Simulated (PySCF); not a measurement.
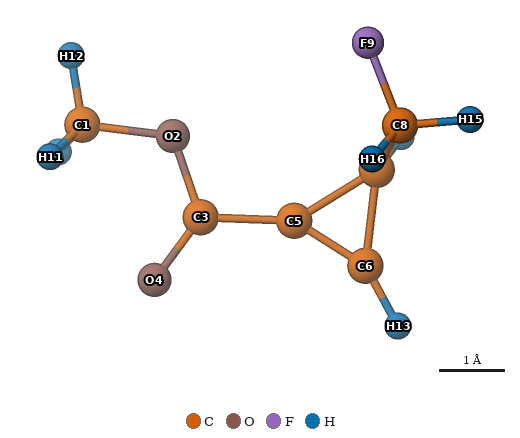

*The input geometry (ball-and-stick view, seen at a tilt; atoms are numbered from 1 in the order of the input).*

# Run report: C6H7FO2, NMR shielding calculation

- system: C6H7FO2, SMILES COC(=O)C1=C[C@@H]1CF
- method: GIAO PBE0/pcSseg-1 NMR shielding, non-relativistic, gas phase (PySCF 2.14.0)

The geometry comes from this level: GFN2-xTB. Figures and captions count atoms from 1; the log counts them from 0 in places.

### The input
```
{"job": {"xc": "PBE0", "basis": "pcSseg-1", "kind": "nmr", "pop": false}, "charge": 0, "multiplicity": 1}
C      2.880767     0.648917     0.126398
O      1.545417     0.320562     0.474265
C      0.960371    -0.626796    -0.262816
O      1.488506    -1.205428    -1.180146
C     -0.403575    -0.870429     0.180008
C     -1.519969    -1.544153     0.084454
C     -1.513735    -0.452208     1.110347
C     -2.276490     0.827478     0.857468
F     -1.676905     1.882362     1.505683
H      3.541620    -0.199668     0.316980
H      2.944082     0.911405    -0.931818
H      3.157289     1.495183     0.749574
H     -2.098165    -2.319077    -0.355209
H     -1.443935    -0.708085     2.163469
H     -3.299510     0.770823     1.248379
H     -2.293365     1.078059    -0.208527
```

The first line tells a small driver script what to run in PySCF; the rest is the geometry in Å.

Machine: 1 CPU thread, shared host.

Launched with:
```bash
OMP_NUM_THREADS=1 python <driver script> task.json out
```

### What the program printed
```
coarse grid: 14120 points
cycle   1  E = -482.2203052209  dE =  1.616e+00  |g| = 9.574e-01  |ddm| = 3.644e+00
cycle   2  E = -481.8551972490  dE =  3.651e-01  |g| = 1.706e+00  |ddm| = 2.241e+00
cycle   3  E = -482.3685517700  dE = -5.134e-01  |g| = 3.172e-01  |ddm| = 1.638e+00
cycle   4  E = -482.3862906910  dE = -1.774e-02  |g| = 9.862e-02  |ddm| = 2.873e-01
cycle   5  E = -482.3878361487  dE = -1.545e-03  |g| = 2.407e-02  |ddm| = 7.340e-02
cycle   6  E = -482.3879589099  dE = -1.228e-04  |g| = 7.676e-03  |ddm| = 3.157e-02
cycle   7  E = -482.3879699862  dE = -1.108e-05  |g| = 3.449e-03  |ddm| = 1.086e-02
cycle   8  E = -482.3879727357  dE = -2.750e-06  |g| = 7.632e-04  |ddm| = 3.766e-03
final grid: 138872 points
cycle   9  E = -482.4705631838  dE = -2.960e-05  |g| = 1.349e-02  |ddm| = 4.831e-02
cycle  10  E = -482.4705181910  dE =  4.499e-05  |g| = 2.084e-02  |ddm| = 2.548e-02
cycle  11  E = -482.4705964205  dE = -7.823e-05  |g| = 2.679e-03  |ddm| = 1.605e-02
cycle  12  E = -482.4705976785  dE = -1.258e-06  |g| = 5.938e-04  |ddm| = 2.001e-03
cycle  13  E = -482.4705977393  dE = -6.079e-08  |g| = 1.704e-04  |ddm| = 6.071e-04
cycle  14  E = -482.4705977451  dE = -5.818e-09  |g| = 3.999e-05  |ddm| = 1.612e-04
cycle  15  E = -482.4705977454  dE = -3.307e-10  |g| = 1.491e-05  |ddm| = 5.298e-05
```

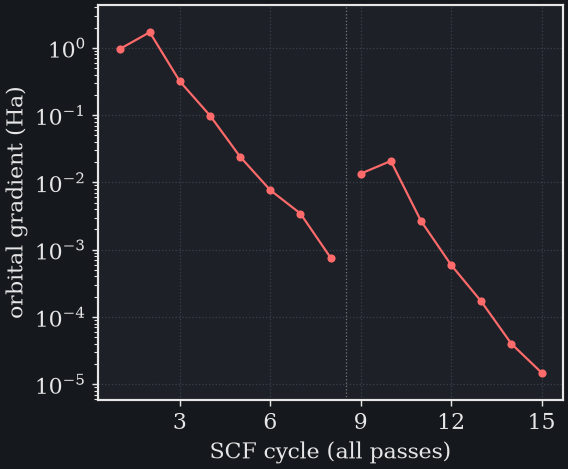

*Convergence of the self-consistent field: orbital gradient against the SCF cycle. The dotted line marks the change from a coarse to the final integration grid.*

The first 8 cycles use a coarse grid, the final grid takes over at cycle 9, and the field converges after 15 cycles in all.

```
converged SCF energy = -482.4705977454

GIAO shielding tensors (ppm)
atom      isotropic    diamagn.    paramagn.     s11        s22        s33       span
  0 C      132.940     242.372    -109.432    103.345    118.107    177.370     74.025
  1 O      127.722     403.525    -275.804    -72.821    226.781    229.204    302.026
  2 C       20.807     250.969    -230.162    -69.982     62.055     70.347    140.329
  3 O     -137.334     404.025    -541.359   -470.558   -254.523    313.078    783.636
  4 C       56.383     247.377    -190.994    -77.632     86.409    160.373    238.006
  5 C       51.358     257.481    -206.123    -82.671     57.656    179.090    261.761
  6 C      160.702     249.380     -88.678    114.637    139.694    227.776    113.139
  7 C       92.651     238.823    -146.172     58.972     82.800    136.180     77.207
  8 F      414.891     473.471     -58.580    381.268    403.985    459.419     78.151
  9 H       27.716      27.122       0.594     23.888     25.476     33.785      9.897
 10 H       27.439      28.497      -1.058     23.944     25.385     32.988      9.044
 11 H       27.744      27.951      -0.208     23.848     26.472     32.911      9.063
 12 H       23.849      33.243      -9.394     20.911     24.540     26.095      5.183
 13 H       29.427      30.317      -0.889     24.577     27.047     36.658     12.082
 14 H       26.519      26.573      -0.054     21.758     27.430     30.368      8.610
 15 H       27.977      28.220      -0.243     24.319     28.564     31.048      6.729
```

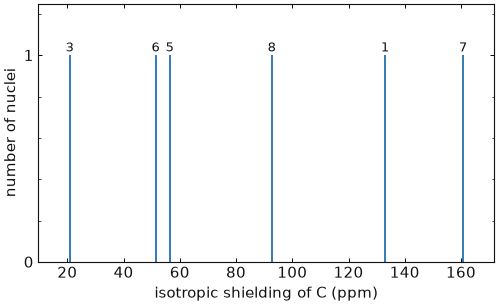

*Isotropic shieldings of the carbon nuclei in this fixed geometry, labelled by atom number; shielding grows to the right, so chemical shift grows to the left.*

The least shielded is C3 (20.8 ppm), the most shielded C7 (160.7 ppm).

### Results in brief

```tsv
quantity	value
outcome	converged
total energy	−482.470598 hartree
HOMO	−7.85 eV
LUMO	−1.83 eV
dipole moment	0.92 D
isotropic shielding, C	20.8 to 160.7 ppm
isotropic shielding, O	−137.3 to 127.7 ppm
isotropic shielding, F	414.9 ppm
isotropic shielding, H	23.8 to 29.4 ppm
wall time	19 s
peak memory	0.86 GiB
```

Hardware: one thread of Arm Neoverse V2. The machine was shared with other jobs.
